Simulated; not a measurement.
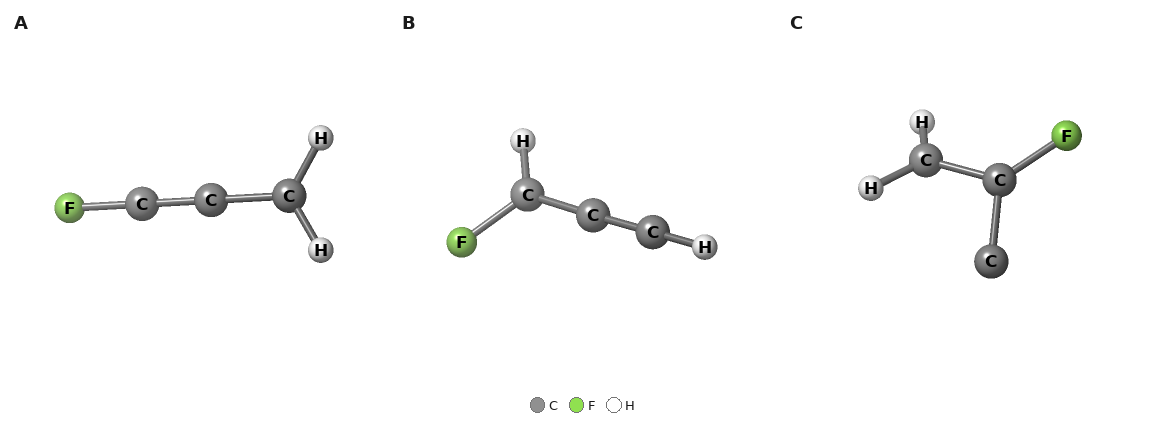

3 stationary structures of one formula. Charge 0, doublet. Geometries: PBE0-D4/def2-TZVP. Electronic energies: B3LYP-D4/def2-TZVPP, without zero-point energy. No frequency run is at hand to confirm each as a minimum.

Which is lowest in energy, and by how much?

B is lowest (Cs); A lies 55.7 kJ/mol above it, C lies 217.9 kJ/mol above it (C1).

Time and hardware: 3 timed runs behind this (B3LYP-D4/def2-TZVPP; inputs of 6 atoms) took 2.5 to 3.3 s of wall time each, on 2 threads of Arm Neoverse V2. The hosts were shared, and the program was a development build.
